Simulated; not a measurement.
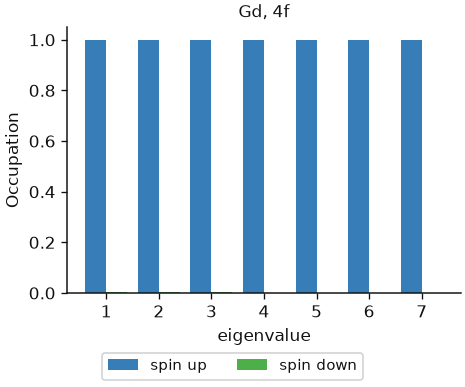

Eigenvalues of the local occupation matrix of the f shell (Löwdin-orthogonalised atomic projectors).

System: GdTl₃, space group Pm-3m, 4 atoms in the cell, AuCu3 type.

Space group Pm-3m (No. 221). a = 4.804 Å, b = 4.804 Å, c = 4.804 Å, α = 90.00°, β = 90.00°, γ = 90.00°
```tsv
atom	site	symmetry	x	y	z
Gd	1a	m-3m	0.0000	0.0000	0.0000
Tl	3c	4/mm.m	0.0000	0.5000	0.5000
```

Method: DFT PBE+U, scalar-relativistic, plane waves, PAW, Ueff = 6 eV on Gd f, spin-polarised, 4×4×4 k mesh, 420 eV cutoff, Gaussian smearing of 0.05 eV.

Q: What configuration do these occupations show?

A: Counting eigenvalues over 0.6 as filled, Gd has 7 filled f states (f⁷), 7 up and 0 down; the eigenvalues sum to 7.0.

The k mesh is coarse for this system. Spin-orbit coupling is left out, which matters for Tl and Gd. Open shells can settle in several states, and this one need not be the lowest.

The PBE+U single point behind this (4 atoms in its input) took 4 s (wall time) on 2 threads of Arm Neoverse V2, with a peak memory of 0.45 GiB. The host was shared with other jobs. The program was a development build.
